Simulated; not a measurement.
# LiTaO2: magnetic order and moments

This session on LiTaO2 sets out to relax the cell, then find which magnetic order is lowest, then follow the energy without spin against volume.

Method: DFT PBE, scalar-relativistic, plane waves, PAW.

### 1 Starting point

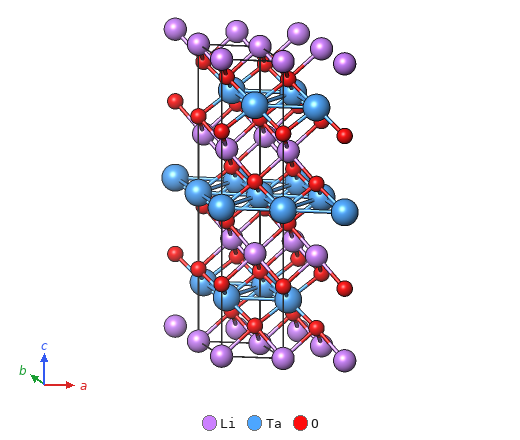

The starting structure, seen slightly off an axis (lithium purple, tantalum blue, oxygen red). 2×2×1 cells are drawn. Atoms on the faces are drawn again on the opposite ones. The cell drawn here is the conventional one.

Coordinates:

```cif
data_structure
_symmetry_space_group_name_H-M 'P 1'
_symmetry_Int_Tables_number 1
_cell_length_a 5.1670
_cell_length_b 5.1670
_cell_length_c 5.1670
_cell_angle_alpha 33.266
_cell_angle_beta 33.266
_cell_angle_gamma 33.266
_cell_volume 36.95
loop_
_atom_site_label
_atom_site_type_symbol
_atom_site_fract_x
_atom_site_fract_y
_atom_site_fract_z
_atom_site_occupancy
Li1 Li 0.00000 0.00000 0.00000 1
Ta1 Ta 0.50000 0.50000 0.50000 1
O1 O 0.24294 0.24294 0.24294 1
O2 O 0.75706 0.75706 0.75706 1
```

This is a hypothetical structure, made by putting the elements on a prototype's sites.

### 2 A first look at the start

The input, input.yaml:

```yaml
crystal:
  lattice:
    - [1.479, 0.8539010481, 4.8766064629]
    - [-1.479, 0.8539010481, 4.8766064629]
    - [0.0, -1.7078020963, 4.8766064629]
  atoms:
    - { symbol: Li, position: [0.0, 0.0, 0.0] }
    - { symbol: Ta, position: [0.5, 0.5, 0.5], spin: 1.0 }
    - { symbol: O, position: [0.2429356231, 0.2429356231, 0.2429356231] }
    - { symbol: O, position: [0.7570643769, 0.7570643769, 0.7570643769] }
basis:
  ecutwfc: 420
kpoints:
  mp_grid: { grid: [6, 6, 6] }
hamiltonian:
  xc: pbe
scf:
  occupations: { method: gaussian, width: 0.1 }
  lower_state_search: "off"
output:
  forces: true
  stress: true
  eigenvalues: true
  populations: true
magnetization:
  spin_polarized: true
```

The run is started by

```console
$ dft run input.yaml --threads 1 --pin off --max-ram 2560MiB --backend cpu --events-out ev --progress --plain --runs-dir out
```

Output, cut to the lines that bear on the results:

```text
[...]
SCF converged after 16 iterations
Magnetization: 0.0000 μB (14.0000 up, 14.0000 down)
Absolute magnetization: 0.0000 μB (∫|ρ↑−ρ↓|, with the PAW one-centre terms)
Spin contamination: 0.0000 ħ² per cell (⟨S²⟩ above its minimum at these occupations)
Per-site moments (μB) at R_I (Å): [(1.0663375939104184e-8, 0.8909999999891071), (4.466848373671971e-7, 0.8415000000113884), (-9.831609314781322e-8, 0.8415000000113884), (-9.831609312620173e-8, 0.8415000000113886)]
Free energy (F): -11274.268008 eV
[...]
E sigma→0 (E₀):  -11274.264518 eV
Entropy (-TS):   -0.006979 eV (-1.745 meV/atom)
Fermi energy:    16.066434 eV
[...]
--- Forces (eV/Å), atoms counted from 1 ---
[...]
  atom   4  O      0.00000000     0.00000000    -4.62061544
[...]
--- Stress (GPa, compression-positive) ---
       27.264861       0.000000       0.000000
        0.000000      27.264861      -0.000000
        0.000000      -0.000000      46.962459
  P = ⅓ Tr σ = 33.8307 GPa (338.307 kbar)
--- Band table (eV; the first three rows and the last of 64) ---
  k-point 0 ↑: bands = ["-53.2133", "-31.8016", "-20.1456", "-19.5310", "-19.5310", "-6.7598", "-4.7259", "5.8215", "7.6008", "7.6008", "10.2212", "10.5395", "10.5395", "16.0263", "16.0263", "17.1029", "17.2802", "20.1785", "21.1019"]
[...]
--- Löwdin populations: 4 sites ---
  site symbol       q [e]    m [muB]
     0     Li      2.2772     0.0000
     1     Ta     12.0903     0.0000
     2      O      6.7417    -0.0000
     3      O      6.7417    -0.0000
  spilling = 0.005324 (of n_electrons = 28.000000)
```

It took 1.8 s on 1 thread of AMD EPYC 9R45 (Zen 5), shared host; peak memory 0.38 GiB.

Site by site:

| atom | Löwdin electrons |
| --- | --- |
| Li1 | 2.28 |
| Ta2 | 12.09 |
| O3 | 6.74 |
| O4 | 6.74 |

From the probe: pressure 33.8 GPa, largest force 4.62 eV/Å, gap on this mesh none (metal). With stress or forces this large, a rough relaxation on a coarse mesh goes ahead of the careful one.

### 3 Rough relaxation on the coarse mesh

The input, input.yaml:

```yaml
crystal:
  lattice:
    - [1.479, 0.8539010481, 4.8766064629]
    - [-1.479, 0.8539010481, 4.8766064629]
    - [0.0, -1.7078020963, 4.8766064629]
  atoms:
    - { symbol: Li, position: [0.0, 0.0, 0.0] }
    - { symbol: Ta, position: [0.5, 0.5, 0.5] }
    - { symbol: O, position: [0.2429356231, 0.2429356231, 0.2429356231] }
    - { symbol: O, position: [0.7570643769, 0.7570643769, 0.7570643769] }
basis:
  ecutwfc: 420
kpoints:
  mp_grid: { grid: [6, 6, 6] }
hamiltonian:
  xc: pbe
scf:
  occupations: { method: gaussian, width: 0.1 }
output:
  forces: true
  stress: true
  eigenvalues: true
relax:
  adjacent_minimum: "off"
  f_tol: 0.05
  max_steps: 80
  cell: { stress_tol: 0.5 }
```

The run is started by

```console
$ dft run input.yaml --threads 1 --pin off --max-ram 2560MiB --backend cpu --events-out ev --progress --plain --runs-dir out
```

Output:

```text
Warning: RAYON_NUM_THREADS=1 ignored (pool sized by the plan → 1); use --threads N
basis.fft_grid_basis auto: the FFT boxes are laid along the combinations [[1, 0, -1], [0, 1, -1], [0, 0, 1]] of the cell's own vectors, 2.958, 2.958 and 5.167 Å long. The dense box has 20×20×36 points. Along the cell's own vectors, as sized, it would have 36×36×36, 3.24 times as many. Of the 12 symmetry operations that the crystal satisfies within crystal.symmetry.tolerance (time reversal apart; of a slab, those that keep its plane) the dense box along the cell's own vectors carries 12, and the one as laid loses 8 of those. basis.fft_grid_basis: typed keeps the cell's own vectors: state it where this run's energies or levels are differenced outside the engine with another run's, or held beside a run that keeps those vectors.
Engine: dft, x86_64-unknown-linux-gnu
Pseudopotentials: kind: paw
Pseudopotential: Li, paw, valence charge 3, recommended cutoff 420 eV (normal), Li.paw
Pseudopotential: Ta, paw, valence charge 13, recommended cutoff 420 eV (normal), Ta.paw
Pseudopotential: O, paw, valence charge 6, recommended cutoff 420 eV (normal), O.paw
Functional definition: PBE
  parameter kappa = 0.804
  parameter beta = 0.06672455060314922
  exchange = pbe_x(kappa = kappa, mu = beta*pi^2/3)
  correlation = pbe_c(beta = beta)
Crystal: 4 atoms, lattice volume = 36.953 Å³
Basis set: ecut = 420 eV, 707 PW (Γ), FFT grids on a1−a3, a2−a3, a3, exchange–correlation on 40×40×72 points (8 copies of the dense FFT grid, shifted against one another)
Bands: 18, of which v1, the nominal top of the filled ones, is band 14 counted from 1 (13 counted from 0)
Symmetry: 12 space group operations
Space group: R-3m (ITA 166), of the structure as read, at distance tolerance 3.3e-5 Å
k-points: 32 of 216
Non-local potential: Li, projectors of the file, l = 0: 3, l = 1: 2, l = 2: 1
Non-local potential: Ta, projectors of the file, l = 0: 3, l = 1: 2, l = 2: 2, l = 3: 1
Non-local potential: O, projectors of the file, l = 0: 2, l = 1: 2, l = 2: 1
PAW form: soft (Blöchl's): semilocal exchange-correlation on the pseudo side does not see the compensation charge
PAW one-centre angular grid: Li, 110 points (default); XC on 64 Gauss nodes
PAW one-centre angular grid: Ta, 590 points (default); XC on 64 Gauss nodes
PAW one-centre angular grid: O, 110 points (default); XC on 64 Gauss nodes
Initial density: superposition of atomic densities (neutral atoms: chi_scale 0, normalization atom), corrected by the library's trained network
Initial wavefunctions: pseudopotential atomic-orbital guess
Functional: x = pbe(κ = 0.804, μ = 0.2195149727645171), c = pbe(β = 0.06672455060314922)
SCF iter   1: F=—  HF=-11274.269858 eV  |F-HF|=—  |Δ(HF+E_count)|=         —  Δρ=6.77e-3  dr2=9.17e-3  ethr=1.77e-3  ⟨swp⟩=5.2  Hψ=2839  notcnv=0
preconditioner: auto → Kerker (q_TF=auto, 2.605 Å⁻¹)  [metal: Δε(μ)=0.011 eV  Ē_g=13.104 eV  σ=0.100 eV  W_gap=0.06  n_scr=16 (ndim 8)  ℏωp=25.9 eV  f_vac=0.000  D(μ)=1.37/eV (n_scr^D=10)]
SCF iter   2: F=—  HF=-11274.268287 eV  |F-HF|=—  |Δ(HF+E_count)|=   1.57e-3  Δρ=3.36e-3  dr2=2.30e-3  ethr=3.27e-5  ⟨swp⟩=1.0  Hψ=832  notcnv=0
SCF iter   3: F=—  HF=-11274.268048 eV  |F-HF|=—  |Δ(HF+E_count)|=   2.39e-4  Δρ=9.68e-4  dr2=3.64e-4  ethr=8.21e-6  ⟨swp⟩=2.1  Hψ=976  notcnv=0
SCF iter   4: F=—  HF=-11274.268009 eV  |F-HF|=—  |Δ(HF+E_count)|=   3.86e-5  Δρ=2.91e-4  dr2=6.96e-5  ethr=1.30e-6  ⟨swp⟩=2.0  Hψ=766  notcnv=0
SCF iter   5: F=—  HF=-11274.268009 eV  |F-HF|=—  |Δ(HF+E_count)|=   6.89e-7  Δρ=7.09e-5  dr2=4.89e-6  ethr=2.49e-7  ⟨swp⟩=2.0  Hψ=776  notcnv=0
SCF iter   6: F=—  HF=-11274.268008 eV  |F-HF|=—  |Δ(HF+E_count)|=   1.10e-6  Δρ=2.13e-5  dr2=1.81e-7  ethr=1.75e-8  ⟨swp⟩=2.0  Hψ=797  notcnv=0
SCF iter   7: F=-11274.268008 eV  HF=-11274.268008 eV  |F-HF|=6.04e-9  |Δ(HF+E_count)|=   6.07e-9  Δρ=5.84e-6  dr2=1.21e-8  ethr=3.57e-10  ⟨swp⟩=4.3  Hψ=1886  notcnv=0
SCF 1 converged in 7 iterations: F = -11274.268008 eV  dr2 = 1.21e-8
relax step   1: F+E_penalty+E_count = -11274.26800759 eV  Δ(F+E_penalty+E_count) = +0.000e0 eV  max|allowed force component| = 4.621e0 eV/Å  Δτ_max = 0.0000 Å  P = +33.831 GPa  Ω = 36.953 Å³  (7 SCF iters, dr2 threshold 1.00e-7 eV, accepted)
Crystal: 4 atoms, lattice volume = 38.882 Å³
Basis set: ecut = 420 eV, 749 PW (Γ), FFT grids on a1−a3, a2−a3, a3, exchange–correlation on 40×40×72 points (8 copies of the dense FFT grid, shifted against one another)
Initial density: handed on by an earlier stage of this run
Initial wavefunctions: those handed on with the density
iter 1 solved again at ethr=5.02e-4 eV; its pass at ethr=3.10e-3 eV (dr2=1.41e-1 eV) is discarded
SCF iter   1: F=—  HF=-11275.323773 eV  |F-HF|=—  |Δ(HF+E_count)|=         —  Δρ=2.34e-2  dr2=1.41e-1  ethr=5.02e-4  ⟨swp⟩=1.0  Hψ=3652  notcnv=0
preconditioner: auto → Kerker (q_TF=auto, 2.583 Å⁻¹)  [metal: Δε(μ)=0.093 eV  Ē_g=12.057 eV  σ=0.100 eV  W_gap=0.46  n_scr=16 (ndim 8)  ℏωp=25.3 eV  f_vac=0.000  D(μ)=1.24/eV (n_scr^D=2)]
SCF iter   2: F=—  HF=-11275.289441 eV  |F-HF|=—  |Δ(HF+E_count)|=   3.43e-2  Δρ=9.45e-3  dr2=3.12e-2  ethr=5.02e-4  ⟨swp⟩=2.0  Hψ=920  notcnv=0
preconditioner: auto → none  [insulator: Δε(μ)=0.107 eV  Ē_g=12.134 eV  σ=0.100 eV  W_gap=0.53  n_scr=16 (ndim 8)  ℏωp=25.3 eV  f_vac=0.000  D(μ)=1.24/eV (n_scr^D=2)  ε∞_Penn≈5.3]
SCF iter   3: F=—  HF=-11275.280313 eV  |F-HF|=—  |Δ(HF+E_count)|=   9.13e-3  Δρ=2.49e-3  dr2=1.25e-3  ethr=1.11e-4  ⟨swp⟩=2.9  Hψ=1065  notcnv=0
SCF iter   4: F=—  HF=-11275.280349 eV  |F-HF|=—  |Δ(HF+E_count)|=   3.69e-5  Δρ=6.06e-4  dr2=5.38e-5  ethr=4.46e-6  ⟨swp⟩=2.3  Hψ=757  notcnv=0
SCF iter   5: F=—  HF=-11275.280335 eV  |F-HF|=—  |Δ(HF+E_count)|=   1.46e-5  Δρ=1.34e-4  dr2=1.09e-5  ethr=1.92e-7  ⟨swp⟩=2.0  Hψ=801  notcnv=0
SCF iter   6: F=-11275.280332 eV  HF=-11275.280332 eV  |F-HF|=1.34e-8  |Δ(HF+E_count)|=   2.74e-6  Δρ=2.14e-5  dr2=5.94e-8  ethr=1.43e-9  ⟨swp⟩=4.0  Hψ=2765  notcnv=0
SCF 2 converged in 6 iterations: F = -11275.280332 eV  dr2 = 5.94e-8
relax step   2: F+E_penalty+E_count = -11275.28033207 eV  Δ(F+E_penalty+E_count) = -1.012e0 eV  max|allowed force component| = 9.264e-1 eV/Å  Δτ_max = 0.1227 Å  P = +1.476 GPa  Ω = 38.882 Å³  energy of the carried Pulay correction = -7.551e-3 eV  (6 SCF iters, dr2 threshold 4.00e-7 eV, accepted)
Crystal: 4 atoms, lattice volume = 38.103 Å³
Basis set: ecut = 420 eV, 761 PW (Γ), FFT grids on a1−a3, a2−a3, a3, exchange–correlation on 40×40×72 points (8 copies of the dense FFT grid, shifted against one another)
iter 1 solved again at ethr=2.33e-4 eV; its pass at ethr=3.10e-3 eV (dr2=6.52e-2 eV) is discarded
SCF iter   1: F=—  HF=-11275.454908 eV  |F-HF|=—  |Δ(HF+E_count)|=         —  Δρ=1.39e-2  dr2=6.56e-2  ethr=2.33e-4  ⟨swp⟩=1.0  Hψ=3816  notcnv=0
preconditioner: auto → Kerker (q_TF=auto, 2.592 Å⁻¹)  [metal: Δε(μ)=0.067 eV  Ē_g=11.785 eV  σ=0.100 eV  W_gap=0.36  n_scr=10 (ndim 8)  ℏωp=25.5 eV  f_vac=0.000  D(μ)=1.80/eV (n_scr^D=16)]
SCF iter   2: F=—  HF=-11275.443881 eV  |F-HF|=—  |Δ(HF+E_count)|=   1.10e-2  Δρ=7.14e-3  dr2=1.81e-2  ethr=2.33e-4  ⟨swp⟩=2.2  Hψ=745  notcnv=0
SCF iter   3: F=—  HF=-11275.440100 eV  |F-HF|=—  |Δ(HF+E_count)|=   3.78e-3  Δρ=3.02e-3  dr2=4.95e-3  ethr=6.46e-5  ⟨swp⟩=2.4  Hψ=933  notcnv=0
SCF iter   4: F=—  HF=-11275.439003 eV  |F-HF|=—  |Δ(HF+E_count)|=   1.10e-3  Δρ=6.84e-4  dr2=2.75e-4  ethr=1.77e-5  ⟨swp⟩=2.5  Hψ=795  notcnv=0
SCF iter   5: F=—  HF=-11275.438989 eV  |F-HF|=—  |Δ(HF+E_count)|=   1.42e-5  Δρ=1.47e-4  dr2=1.84e-5  ethr=9.83e-7  ⟨swp⟩=2.4  Hψ=853  notcnv=0
SCF iter   6: F=—  HF=-11275.438987 eV  |F-HF|=—  |Δ(HF+E_count)|=   2.38e-6  Δρ=4.43e-5  dr2=1.69e-6  ethr=6.56e-8  ⟨swp⟩=2.1  Hψ=755  notcnv=0
SCF iter   7: F=-11275.438987 eV  HF=-11275.438987 eV  |F-HF|=1.22e-8  |Δ(HF+E_count)|=   2.34e-7  Δρ=1.46e-5  dr2=9.79e-8  ethr=1.43e-9  ⟨swp⟩=6.1  Hψ=2513  notcnv=0
SCF 3 converged in 7 iterations: F = -11275.438987 eV  dr2 = 9.79e-8
relax step   3: F+E_penalty+E_count = -11275.43898652 eV  Δ(F+E_penalty+E_count) = -1.587e-1 eV  max|allowed force component| = 2.812e-1 eV/Å  Δτ_max = 0.0521 Å  P = +0.318 GPa  Ω = 38.103 Å³  energy of the carried Pulay correction = -4.551e-3 eV  (7 SCF iters, dr2 threshold 4.00e-7 eV, accepted)
[... 10 lines left out ...]
relax step   4: F+E_penalty+E_count = -11275.44246668 eV  Δ(F+E_penalty+E_count) = -3.480e-3 eV  max|allowed force component| = 4.421e-2 eV/Å  Δτ_max = 0.0169 Å  P = -0.041 GPa  Ω = 38.463 Å³  energy of the carried Pulay correction = -5.946e-3 eV  (6 SCF iters, dr2 threshold 4.00e-7 eV, accepted)
[... 9 lines left out ...]
relax step   5: F+E_penalty+E_count = -11275.44308176 eV  Δ(F+E_penalty+E_count) = -6.151e-4 eV  max|allowed force component| = 1.346e-3 eV/Å  Δτ_max = 0.0008 Å  P = -0.021 GPa  Ω = 38.442 Å³  energy of the carried Pulay correction = -5.862e-3 eV  (5 SCF iters, dr2 threshold 4.00e-7 eV, accepted)
[... 10 lines left out ...]
relax step   6: F+E_penalty+E_count = -11275.46884254 eV  Δ(F+E_penalty+E_count) = -2.576e-2 eV  max|allowed force component| = 2.502e-4 eV/Å  Δτ_max = 0.0000 Å  P = +0.869 GPa  Ω = 38.442 Å³  stress off target by 2.30e0 GPa  SCF on the basis re-selected at this cell (its energy is not comparable with the rows above)  (5 SCF iters)
[... 11 lines left out ...]
relax step   7: F+E_penalty+E_count = -11275.47039767 eV  Δ(F+E_penalty+E_count) = -1.555e-3 eV  max|allowed force component| = 9.980e-3 eV/Å  Δτ_max = 0.0062 Å  P = +0.323 GPa  Ω = 38.663 Å³  energy of the carried Pulay correction = -9.173e-4 eV  (5 SCF iters, dr2 threshold 4.00e-7 eV, accepted)
[... 8 lines left out ...]
relax step   8: F+E_penalty+E_count = -11275.47141010 eV  Δ(F+E_penalty+E_count) = -1.012e-3 eV  max|allowed force component| = 9.893e-3 eV/Å  Δτ_max = 0.0000 Å  P = +0.335 GPa  Ω = 38.663 Å³  stress off target by 5.19e-1 GPa  SCF on the basis re-selected at this cell (its energy is not comparable with the rows above)  (5 SCF iters)
[... 9 lines left out ...]
relax step   9: F+E_penalty+E_count = -11275.47115796 eV  Δ(F+E_penalty+E_count) = +2.521e-4 eV  max|allowed force component| = 2.308e-3 eV/Å  Δτ_max = 0.0011 Å  P = -0.033 GPa  Ω = 38.752 Å³  energy of the carried Pulay correction = -3.564e-4 eV  (3 SCF iters, dr2 threshold 4.00e-7 eV, accepted)
iter 1 solved again at ethr=1.24e-7 eV; its pass at ethr=3.10e-3 eV (dr2=3.46e-5 eV) is discarded
SCF iter   1: F=—  HF=-11275.471423 eV  |F-HF|=—  |Δ(HF+E_count)|=         —  Δρ=1.05e-4  dr2=4.36e-7  ethr=1.24e-7  ⟨swp⟩=2.9  Hψ=4048  notcnv=0
preconditioner: auto → Kerker (q_TF=auto, 2.584 Å⁻¹)  [metal: Δε(μ)=0.063 eV  Ē_g=11.853 eV  σ=0.100 eV  W_gap=0.34  n_scr=10 (ndim 8)  ℏωp=25.3 eV  f_vac=0.000  D(μ)=1.84/eV (n_scr^D=16)]
SCF iter   2: F=—  HF=-11275.471439 eV  |F-HF|=—  |Δ(HF+E_count)|=   1.60e-5  Δρ=5.36e-5  dr2=1.95e-7  ethr=1.56e-9  ⟨swp⟩=2.0  Hψ=983  notcnv=0
SCF iter   3: F=—  HF=-11275.471447 eV  |F-HF|=—  |Δ(HF+E_count)|=   7.83e-6  Δρ=1.20e-5  dr2=6.73e-8  ethr=6.95e-10  ⟨swp⟩=1.5  Hψ=632  notcnv=0
SCF iter   4: F=—  HF=-11275.471447 eV  |F-HF|=—  |Δ(HF+E_count)|=   7.78e-8  Δρ=8.86e-6  dr2=1.35e-8  ethr=2.40e-10  ⟨swp⟩=2.0  Hψ=786  notcnv=0
SCF iter   5: F=-11275.471447 eV  HF=-11275.471447 eV  |F-HF|=2.46e-10  |Δ(HF+E_count)|=   2.10e-7  Δρ=1.32e-6  dr2=6.57e-10  ethr=1.43e-11  ⟨swp⟩=3.0  Hψ=2160  notcnv=0
SCF 10 converged in 5 iterations: F = -11275.471447 eV  dr2 = 6.57e-10
relax step  10: F+E_penalty+E_count = -11275.47144675 eV  Δ(F+E_penalty+E_count) = -2.888e-4 eV  max|allowed force component| = 2.589e-3 eV/Å  Δτ_max = 0.0000 Å  P = -0.033 GPa  Ω = 38.752 Å³  stress off target by 3.56e-2 GPa  SCF on the basis re-selected at this cell (its energy is not comparable with the rows above)  (5 SCF iters)
basis re-selected at this cell: Δ(F+E_penalty+E_count) = -2.888e-4 eV, ΔP = -0.000 GPa vs the last step (what re-selecting the basis moved, of the pressure what is left beyond the Pulay correction that the steps carried, after the strain that the cell walked since its last selection, with what the two solves' SCF thresholds leave and, on support functions, any second-order correction that the steps lacked; it is no measure of the basis error at this ecutwfc). This SCF's stress stands 3.56e-2 GPa from its target on what of the cell is left free (relax.cell.stress_tol is 5.00e-1 GPa) and its largest allowed force component is 2.59e-3 eV/Å (relax.f_tol is 5.00e-2 eV/Å): within both
SCF converged after 5 iterations
Free energy (F): -11275.471447 eV
Harris-Foulkes:  -11275.471447 eV  (|F-HF|=2.46e-10)
Internal energy: -11275.462264 eV  (E = F + TS)
E sigma→0 (E₀):  -11275.466855 eV
Entropy (-TS):   -0.009183 eV (-2.296 meV/atom)
Fermi energy:    13.667284 eV
--- Per-component energies (eV) ---
  E_band       = -204.326002
  E_kinetic    = 742.534265
  E_local      = -1476.130595  (includes V_loc(G=0)·N_el)
  E_nonlocal   = 77.621520
  E_hartree    = 529.048129
  E_xc         = -378.700579
  E_vxc        = -408.839886  (∫ρ·V_xc dr)
  E_paw        = -8734.173507  (= ΣΔE_a)
  E_vpaw       = -197.612232  (= ΣTr[D̂ρ^β])
  E_aug_tail   = 0.005005  (compensation charges beyond the density's cutoff)
  E_ewald      = -2035.666501
  E_smearing   = -0.009183  (= −TS)
  E_closure    = 0.000000  (closes the sum)
  Σ components = -11275.471447   (vs F -11275.471447, Δ=0.00e0)
--- Forces (eV/Å), atoms counted from 1 ---
  atom   1  Li     0.00000000     0.00000000    -0.00000000
  atom   2  Ta     0.00000000     0.00000000     0.00000000
  atom   3  O      0.00000000     0.00000000    -0.00258912
  atom   4  O     -0.00000000    -0.00000000     0.00258912
  max |Σ_I F_I| component: 9.25e-18 eV/Å
--- Stress (GPa, compression-positive) ---
       -0.035556       0.000000       0.000000
        0.000000      -0.035556      -0.000000
        0.000000      -0.000000      -0.027948
  P = ⅓ Tr σ = -0.0330 GPa (-0.330 kbar)
--- Band table (eV; the first three rows and the last of 32) ---
  k-point 0: bands = ["-55.0465", "-31.9531", "-21.7484", "-21.0766", "-21.0766", "-6.8362", "-5.5674", "5.2532", "8.6435", "8.6435", "9.5838", "10.4290", "10.4290", "12.7993", "14.4972", "14.4972", "16.5391", "18.1171"]
  k-point 1: bands = ["-55.0216", "-31.9459", "-21.6788", "-21.4050", "-21.1462", "-6.4875", "-5.6218", "5.9099", "7.7900", "8.7353", "8.9449", "9.7270", "10.0879", "13.0269", "14.1028", "15.2497", "17.3724", "18.1694"]
  k-point 2: bands = ["-54.9716", "-31.9313", "-22.0188", "-21.5343", "-21.2820", "-6.0409", "-5.4744", "6.3735", "6.7268", "7.9307", "8.4824", "8.9942", "9.9108", "12.1783", "15.9606", "17.1950", "17.8064", "18.8291"]
  k-point 31: bands = ["-55.0465", "-31.9533", "-21.7481", "-21.0766", "-21.0766", "-6.6751", "-5.7770", "6.0065", "8.1279", "8.6886", "8.6886", "10.3565", "10.3565", "13.4909", "14.5437", "14.5437", "16.8875", "18.0422"]
--- Relaxed structure (7 steps of the walk, 7 accepted, 3 SCFs on fresh bases) ---
  F+E_penalty+E_count = -11275.47144675 eV   max|allowed force component| = 2.589e-3 eV/Å   (the final SCF, on the basis selected at the relaxed cell)
  cell:  # Å, volume = 38.7516 Å³
    - [1.437749742958288, 0.8300852011057873, 5.411689888499861]
    - [-1.437749742958288, 0.8300852011057873, 5.411689888499861]
    - [-9.377752871677678e-34, -1.6601704022670607, 5.411689888491349]
  atoms:
    - { symbol: Li, position: [-7.762924103949361e-19, -7.76292410394936e-19, -7.762924103722086e-19] }
    - { symbol: Ta, position: [0.5, 0.5, 0.5] }
    - { symbol: O, position: [0.2532883588542158, 0.2532883588542158, 0.25328835885421586] }
    - { symbol: O, position: [0.746711641145784, 0.746711641145784, 0.746711641145784] }
```

Run time: 5.6 s. Hardware: 1 thread of AMD EPYC 9R45 (Zen 5), shared host; peak memory 0.39 GiB.

Relaxation path:

| step | E - E(step 1) (eV/cell) | largest force component (eV/Å) | pressure (GPa) | volume (Å³) |
| --- | --- | --- | --- | --- |
| 1 | 0.0000 | 4.6206 | 33.83 | 36.95 |
| 2 | -1.0123 | 0.9264 | 1.48 | 38.88 |
| 3 | -1.1710 | 0.2812 | 0.32 | 38.10 |
| 4 | -1.1745 | 0.0442 | -0.04 | 38.46 |
| 5 | -1.1751 | 0.0013 | -0.02 | 38.44 |
| 6 | -1.2008 | 0.0003 | 0.87 | 38.44 |
| 7 | -1.2024 | 0.0100 | 0.32 | 38.66 |
| 8 | -1.2034 | 0.0099 | 0.34 | 38.66 |
| 9 | -1.2032 | 0.0023 | -0.03 | 38.75 |
| 10 | -1.2034 | 0.0026 | -0.03 | 38.75 |

Step 1 is the start. Steps 6, 8, 10 each repeat the geometry before them on a plane-wave basis chosen anew, so the energy can jump there without any move.

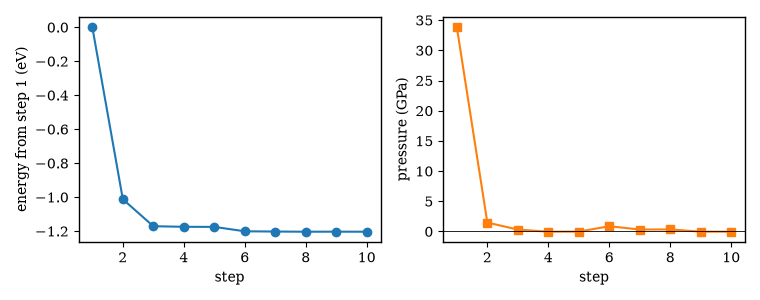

Energy and pressure along the relaxation.

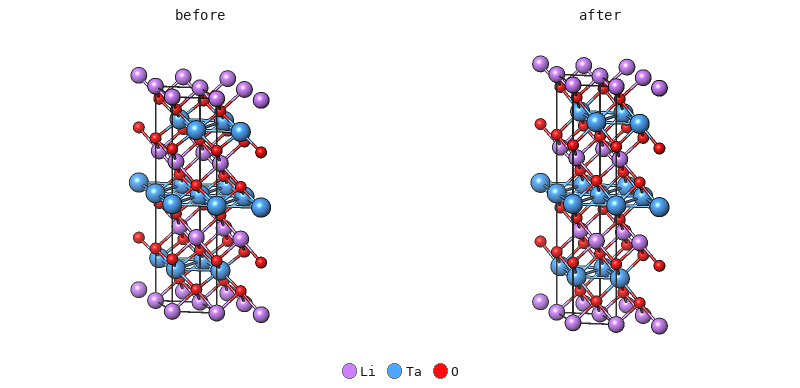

The structure before (left) and after (right) the relaxation, drawn at the same scale.

Lengths and angles in the start's conventional setting:

|  | before | after | change |
| --- | --- | --- | --- |
| a (Å) | 2.958 | 2.875 | -2.8 % |
| b (Å) | 2.958 | 2.875 | -2.8 % |
| c (Å) | 14.630 | 16.235 | +11.0 % |
| volume (Å³/atom) | 9.24 | 9.69 | +4.9 % |
| shortest distance (Å) | 2.040 | 2.108 | +3.3 % |
| space group (0.01 Å) | R-3m | R-3m | same |

The run keeps the 12 symmetry operations of the start, so it could not have lowered the symmetry.

[end of part 1 of 4]
